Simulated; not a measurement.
# Amorphous Ag₁₇Ge₂₄Se₇₂: distribution of bond angles

Amorphous Ag₁₇Ge₂₄Se₇₂ at 5.69 g/cm³. 113 atoms were held at 1600 K for 1.5 ps with the machine-learned potential MACE-MP-0b2 and cooled to 300 K within 9.9 ps, which gives the atoms little time to settle. After that cell and atoms were relaxed with LDA, which took the density from 5.03 to 5.69 g/cm³.

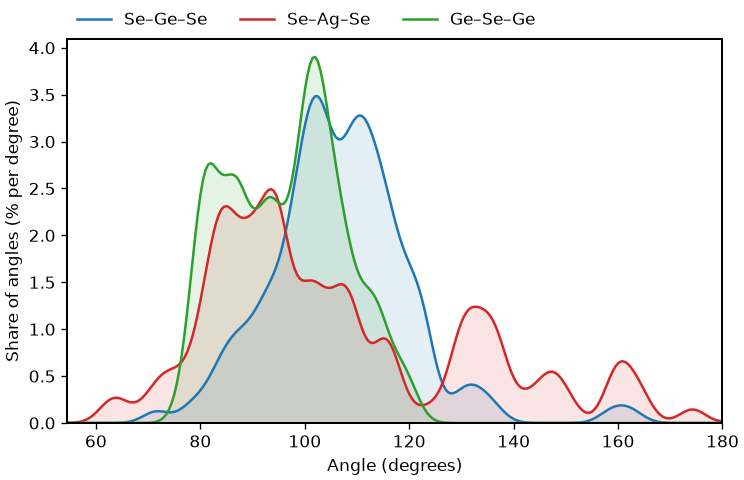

The Se–Ge–Se angles average 106.8° with a standard deviation of 13.5°; 18 of the 24 Ge atoms have four neighbours, 5 three and 1 five, counted to 2.8 Å. The Se–Ag–Se angles average 106.4° with a standard deviation of 25.0°; 13 of the 17 Ag atoms have four neighbours, 3 five and 1 three, counted to 3.2 Å. The Ge–Se–Ge angles average 96.5° with a standard deviation of 10.9°. The curves are smoothed by 2.5°.

Unless a measurement is named, the values are calculated.

Measured cost: 27 min on 16 threads of Arm Neoverse V1, shared host (cell relaxation, LDA, Ag17Ge24Se72, 113 atoms, k-mesh 1×1×1, cutoff 420 eV).
